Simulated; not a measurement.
# Mo3Si: single-point calculation

System: Mo3Si (12 atoms in the cell).
Method: DFT, PBE, plane waves, PAW, no spin polarisation.

The structure was built on a prototype by a generator; it need not be a known phase. Figures and captions count atoms from 1; the log counts them from 0 in places.

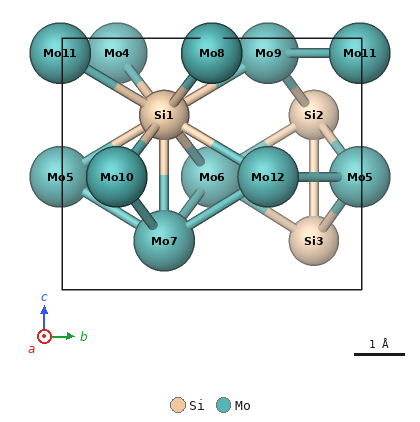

Fig. 1: The structure as given in the input (ball-and-stick view of the cell of the calculation, along the a axis; atoms are numbered from 1 in the order of the input). An atom can appear more than once, as a periodic image.

Input file
```yaml
crystal:
  lattice:
    - [6.011329, -2.2e-05, -0.039127]
    - [-3.4e-05, 6.011057, -0.010422]
    - [0.032793, 0.00867, 5.047645]
  atoms:
    - { symbol: Si, position: [0.5730457415, 0.3405623332, 0.6946718711] }
    - { symbol: Si, position: [0.0730637042, 0.8405279108, 0.6946647928] }
    - { symbol: Si, position: [0.073058456, 0.8405168488, 0.1946670514] }
    - { symbol: Mo, position: [0.2260060057, 0.1819050852, 0.9405232817] }
    - { symbol: Mo, position: [0.4144372988, 0.9934547228, 0.4488188284] }
    - { symbol: Mo, position: [0.2260016227, 0.4991503068, 0.448799809] }
    - { symbol: Mo, position: [0.5730800388, 0.340478177, 0.1946710392] }
    - { symbol: Mo, position: [0.920116038, 0.4991474012, 0.9405202043] }
    - { symbol: Mo, position: [0.4144221366, 0.6875941519, 0.9405386676] }
    - { symbol: Mo, position: [0.9201222445, 0.1819117037, 0.4488416412] }
    - { symbol: Mo, position: [0.7316792144, 0.9934443836, 0.940502187] }
    - { symbol: Mo, position: [0.7316962448, 0.6875956348, 0.4488387373] }
basis:
  ecutwfc: "700 eV"
kpoints:
  mp_grid: { grid: [6, 6, 7] }
hamiltonian:
  xc: pbe
scf:
  occupations: { method: gaussian, width: 0.1 }
  convergence: { dr2_threshold: 1.0e-11 }
  lower_state_search: standard
output:
  forces: true
  eigenvalues: true
  stress: true
```

Run on 2 threads of Intel Xeon @ 2.50GHz (Skylake/Cascade Lake), 189 GiB of memory available, shared host.

Launch command:
```bash
dft run input.yaml --threads 2 --pin off --max-ram 5120MiB --backend cpu --events-out ev --progress --plain --runs-dir out
```

What the program printed
```
Engine: dft, x86_64-unknown-linux-gnu
Pseudopotentials: kind: paw
Pseudopotential: Si, paw, valence charge 4, recommended cutoff 420 eV (normal), Si.paw
Pseudopotential: Mo, paw, valence charge 14, recommended cutoff 420 eV (normal), Mo.paw
Functional definition: PBE
  parameter kappa = 0.804
  parameter beta = 0.06672455060314922
  exchange = pbe_x(kappa = kappa, mu = beta*pi^2/3)
  correlation = pbe_c(beta = beta)
Crystal: 12 atoms, lattice volume = 182.402 Å³
Basis set: ecut = 700 eV, 7673 PW (Γ), exchange–correlation on 108×108×90 points (8 copies of the dense FFT grid, shifted against one another)
Bands: 83, of which v1, the nominal top of the filled ones, is band 69 counted from 1 (68 counted from 0)
Symmetry: 1 space group operations
Space group: P1 (ITA 1), of the structure as read, at distance tolerance 5.7e-5 Å
k-points: 128 of 252 (time reversal used)
Non-local potential: Si, projectors of the file, l = 0: 2, l = 1: 2, l = 2: 2
Non-local potential: Mo, projectors of the file, l = 0: 3, l = 1: 2, l = 2: 2, l = 3: 1
PAW form: soft (Blöchl's): semilocal exchange-correlation on the pseudo side does not see the compensation charge
PAW one-centre angular grid: Si, 110 points (default); XC on 64 Gauss nodes
PAW one-centre angular grid: Mo, 590 points (default); XC on 64 Gauss nodes
Initial density: superposition of atomic densities (neutral atoms: chi_scale 0, normalization atom), corrected by the library's trained network
Initial wavefunctions: pseudopotential atomic-orbital guess
Functional: x = pbe(κ = 0.804, μ = 0.2195149727645171), c = pbe(β = 0.06672455060314922)
SCF iter   1: F=—  HF=-46513.051094 eV  |F-HF|=—  |Δ(HF+E_count)|=         —  Δρ=4.82e-3  dr2=4.42e-2  ethr=1.77e-3  ⟨swp⟩=5.7  Hψ=36777  notcnv=0
preconditioner: auto → Kerker (q_TF=auto, 2.604 Å⁻¹)  [metal: Δε(μ)=0.023 eV  Ē_g=4.675 eV  σ=0.100 eV  W_gap=0.13  n_scr=48 (ndim 8)  ℏωp=22.3 eV  f_vac=0.000  D(μ)=9.39/eV (n_scr^D=84)]
SCF iter   2: F=—  HF=-46513.046957 eV  |F-HF|=—  |Δ(HF+E_count)|=   4.14e-3  Δρ=2.59e-3  dr2=1.42e-2  ethr=3.21e-5  ⟨swp⟩=1.5  Hψ=12392  notcnv=0
SCF iter   3: F=—  HF=-46513.044614 eV  |F-HF|=—  |Δ(HF+E_count)|=   2.34e-3  Δρ=3.57e-4  dr2=3.40e-4  ethr=1.03e-5  ⟨swp⟩=2.0  Hψ=13615  notcnv=0
SCF iter   4: F=—  HF=-46513.044560 eV  |F-HF|=—  |Δ(HF+E_count)|=   5.41e-5  Δρ=8.87e-5  dr2=1.66e-5  ethr=2.47e-7  ⟨swp⟩=2.0  Hψ=13925  notcnv=0
SCF iter   5: F=—  HF=-46513.044556 eV  |F-HF|=—  |Δ(HF+E_count)|=   4.26e-6  Δρ=1.87e-5  dr2=5.19e-7  ethr=1.20e-8  ⟨swp⟩=2.0  Hψ=13998  notcnv=0
SCF iter   6: F=—  HF=-46513.044848 eV  |F-HF|=—  |Δ(HF+E_count)|=   2.93e-4  Δρ=3.22e-6  dr2=1.61e-8  ethr=3.76e-10  ⟨swp⟩=2.0  Hψ=14169  notcnv=0
SCF iter   7: F=—  HF=-46513.044848 eV  |F-HF|=—  |Δ(HF+E_count)|=  6.98e-10  Δρ=6.30e-7  dr2=9.12e-10  ethr=1.17e-11  ⟨swp⟩=2.9  Hψ=18627  notcnv=0
SCF iter   8: F=—  HF=-46513.044848 eV  |F-HF|=—  |Δ(HF+E_count)|=  8.73e-11  Δρ=1.34e-7  dr2=3.18e-11  ethr=1.00e-12  ⟨swp⟩=2.0  Hψ=13090  notcnv=0
SCF iter   9: F=-46513.044848 eV  HF=-46513.044848 eV  |F-HF|=0.00e0  |Δ(HF+E_count)|=    0.00e0  Δρ=2.74e-8  dr2=1.74e-12  ethr=1.00e-12  ⟨swp⟩=9.7  Hψ=48857  notcnv=0
SCF 1 converged in 9 iterations: F = -46513.044848 eV  dr2 = 1.74e-12
  greatest PAW one-centre occupation: 0.999 electrons in one spin orbital (limit 2), on the Mo atom at site 6 (counted from 0), in its partial waves of l = 0
```

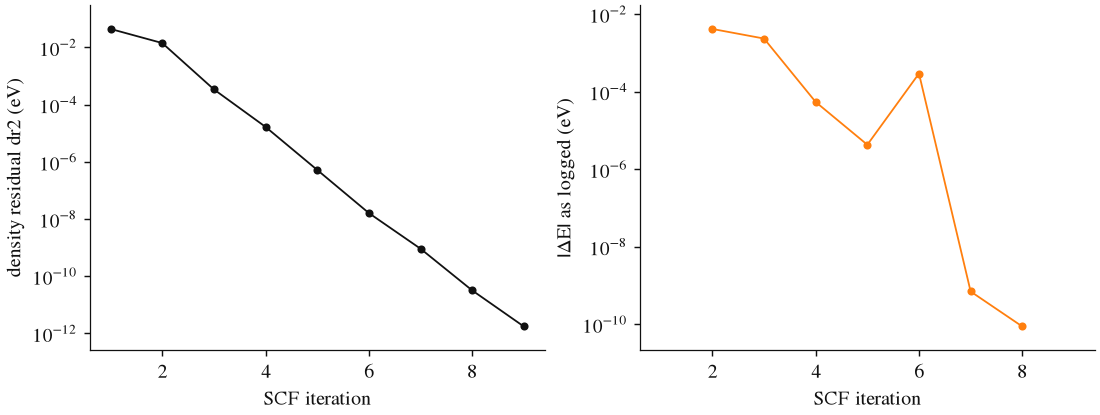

Fig. 2: Convergence of the self-consistent field: density residual dr2 and size of the energy change against the SCF iteration. The residual falls at every step.

```
SCF converged after 9 iterations
Free energy (F): -46513.044848 eV
Harris-Foulkes:  -46513.044848 eV  (|F-HF|=0.00e0)
Internal energy: -46512.998286 eV  (E = F + TS)
E sigma→0 (E₀):  -46513.021567 eV
Entropy (-TS):   -0.046562 eV (-3.880 meV/atom)
Fermi energy:    18.496149 eV
--- Per-component energies (eV) ---
  E_band       = -642.456671
  E_kinetic    = 4101.364932
  E_local      = -8378.037462  (includes V_loc(G=0)·N_el)
  E_nonlocal   = 1362.223914
  E_hartree    = 2891.742725
  E_xc         = -1822.293421
  E_vxc        = -2208.494466  (∫ρ·V_xc dr)
  E_paw        = -30350.200962  (= ΣΔE_a)
  E_vpaw       = -1302.999022  (= ΣTr[D̂ρ^β])
  E_aug_tail   = -0.000024  (compensation charges beyond the density's cutoff)
  E_ewald      = -14317.797989
  E_smearing   = -0.046562  (= −TS)
  E_closure    = -0.000000  (closes the sum)
  Σ components = -46513.044848   (vs F -46513.044848, Δ=0.00e0)
--- Forces (eV/Å), atoms counted from 1 ---
  atom   1  Si     0.00038234    -0.00191329    -0.00003412
  atom   2  Si     0.00045001    -0.00040743     0.00035723
  atom   3  Si    -0.00058249     0.00132720     0.00020399
  atom   4  Mo    -0.01510061    -0.02395267    -0.00971829
  atom   5  Mo    -0.02375039    -0.01418767     0.01030882
  atom   6  Mo    -0.01425287     0.02355155     0.01085807
  atom   7  Mo    -0.00076603     0.00217373     0.00016659
  atom   8  Mo     0.01478093     0.02380240    -0.00984838
  atom   9  Mo    -0.02318861     0.01375077    -0.01030166
  atom  10  Mo     0.01492086    -0.02425843     0.00880940
  atom  11  Mo     0.02390565    -0.01371775    -0.00928848
  atom  12  Mo     0.02320124     0.01383144     0.00848682
  max |Σ_I F_I| component: 1.35e-7 eV/Å
--- Stress (GPa, compression-positive) ---
       -0.092292       0.000288       0.000144
        0.000288      -0.083169       0.000819
        0.000144       0.000819      -0.309746
  P = ⅓ Tr σ = -0.1617 GPa (-1.617 kbar)
--- Band table (eV; the first three rows and the last of 128) ---
  k-point 0: bands = ["-42.4651", "-42.3592", "-42.3569", "-42.3499", "-42.3182", "-42.3182", "-42.2780", "-42.2780", "-42.0061", "-16.9509", "-16.9508", "-16.9001", "-16.7873", "-16.7429", "-16.7426", "-16.6913", "-16.6483", "-16.5830", "-16.5829", "-16.5641", "-16.5641", "-16.4961", "-16.4626", "-16.4279", "-16.4168", "-16.3660", "-16.2646", "-16.2645", "-16.2267", "-16.1329", "-16.1329", "-16.0051", "-16.0051", "-15.9185", "-15.7127", "-15.7127", "7.4877", "9.3359", "11.7658", "12.1774", "13.1737", "13.1739", "13.8961", "14.2428", "14.2430", "14.6080", "15.1118", "15.1120", "15.1458", "15.3983", "15.4023", "15.4026", "15.5376", "15.7338", "16.2379", "16.3183", "16.3184", "16.4327", "16.7650", "16.7651", "16.7827", "16.9344", "17.1554", "17.1646", "17.3524", "17.7755", "17.7756", "18.0414", "18.1617", "18.5841", "18.5844", "18.6237", "19.0145", "19.0147", "19.7068", "19.7475", "19.9645", "20.2515", "20.2520", "20.6513", "20.8178", "20.8186", "21.0444"]
  k-point 1: bands = ["-42.4601", "-42.3591", "-42.3570", "-42.3558", "-42.3163", "-42.3162", "-42.2801", "-42.2799", "-42.0053", "-16.9829", "-16.9285", "-16.9154", "-16.7723", "-16.7607", "-16.7557", "-16.6798", "-16.6324", "-16.6286", "-16.5805", "-16.5448", "-16.5242", "-16.5050", "-16.4477", "-16.4144", "-16.4026", "-16.3642", "-16.2939", "-16.2505", "-16.2486", "-16.1419", "-16.0979", "-16.0097", "-16.0038", "-15.9317", "-15.7312", "-15.7053", "7.6089", "9.4281", "11.0021", "12.8564", "12.9888", "13.3624", "14.0280", "14.0370", "14.3087", "14.5967", "14.9525", "14.9542", "15.0288", "15.3824", "15.3856", "15.4486", "15.6813", "15.7440", "16.2252", "16.2692", "16.3498", "16.4833", "16.5803", "16.7336", "16.7542", "17.0052", "17.0299", "17.3630", "17.5802", "17.9099", "18.0194", "18.0882", "18.0924", "18.5274", "18.6971", "18.9291", "19.0189", "19.0259", "19.0265", "19.9565", "20.0568", "20.0819", "20.1404", "20.5217", "20.9040", "20.9708", "20.9823"]
  k-point 2: bands = ["-42.4461", "-42.3716", "-42.3587", "-42.3573", "-42.3109", "-42.3107", "-42.2855", "-42.2853", "-42.0036", "-17.0009", "-16.9433", "-16.9369", "-16.8163", "-16.7916", "-16.6885", "-16.6647", "-16.6529", "-16.6108", "-16.5849", "-16.5294", "-16.4935", "-16.4618", "-16.4289", "-16.3973", "-16.3737", "-16.3446", "-16.3217", "-16.3186", "-16.2801", "-16.1042", "-16.0628", "-16.0186", "-16.0064", "-15.9616", "-15.7481", "-15.7134", "7.9611", "9.6616", "10.0962", "12.9033", "13.2841", "13.4522", "13.7361", "14.2539", "14.3138", "14.4711", "14.5824", "15.0030", "15.0259", "15.3503", "15.5443", "15.5489", "15.6711", "15.8331", "16.1736", "16.2123", "16.2906", "16.6193", "16.6395", "16.7571", "16.8541", "16.9540", "17.0951", "17.2392", "17.3745", "18.1324", "18.2051", "18.3466", "18.3645", "18.4265", "18.7739", "18.7912", "19.0564", "19.2940", "19.3804", "19.5297", "19.8693", "19.9173", "19.9404", "20.6518", "20.8318", "21.0135", "21.0364"]
  k-point 127: bands = ["-42.3818", "-42.3816", "-42.3669", "-42.3668", "-42.3438", "-42.3059", "-42.2975", "-42.2944", "-41.9914", "-16.9616", "-16.9422", "-16.9320", "-16.7646", "-16.7233", "-16.6668", "-16.6557", "-16.6540", "-16.6380", "-16.5953", "-16.5140", "-16.5046", "-16.4910", "-16.4493", "-16.4381", "-16.4067", "-16.3691", "-16.3581", "-16.3501", "-16.3184", "-16.1083", "-16.0368", "-16.0322", "-16.0187", "-15.8751", "-15.7335", "-15.7233", "8.7466", "9.3585", "9.6999", "12.9737", "13.1281", "13.1287", "13.7988", "14.0255", "14.5414", "14.7159", "14.7846", "14.8087", "14.9774", "15.2792", "15.5125", "15.5332", "15.6522", "15.8054", "15.8230", "15.9043", "16.1019", "16.2852", "16.3923", "16.6592", "16.9298", "16.9922", "17.3672", "17.6090", "17.7621", "17.9663", "18.1264", "18.2357", "18.4093", "18.9099", "18.9119", "19.0152", "19.2117", "19.2963", "19.3152", "19.8842", "19.9202", "20.0415", "20.2374", "20.3043", "20.4888", "21.0108", "21.1047"]
```

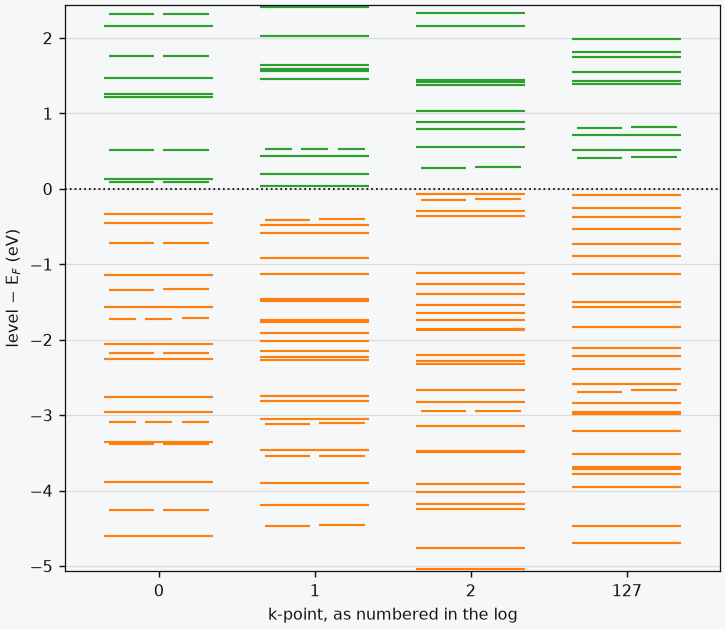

Fig. 3: Kohn–Sham levels near the Fermi level (dotted) at the few k-points that the log prints; levels within 0.02 eV of each other stand side by side. The system is metallic on the full mesh.

Summary

| quantity | value |
| --- | --- |
| outcome | converged |
| space group (tolerance 0.01 Å) | P422 (89) |
| electrons treated | 138 |
| free energy | −46513.0448 eV |
| Fermi energy | 18.496 eV |
| gap on the k-point mesh | none (metallic) |
| pressure | −0.16 GPa |
| largest force (length of the vector) | 0.030 eV/Å |
| wall time | 5.6 min (CPU time 11 min) |
| peak memory | 2.6 GiB |

Notes

Settings chosen away from the usual ones: scf.convergence.dr2_threshold set to 1e-11; scf.lower_state_search set to standard; basis.ecutwfc set to 700 eV (from 420).
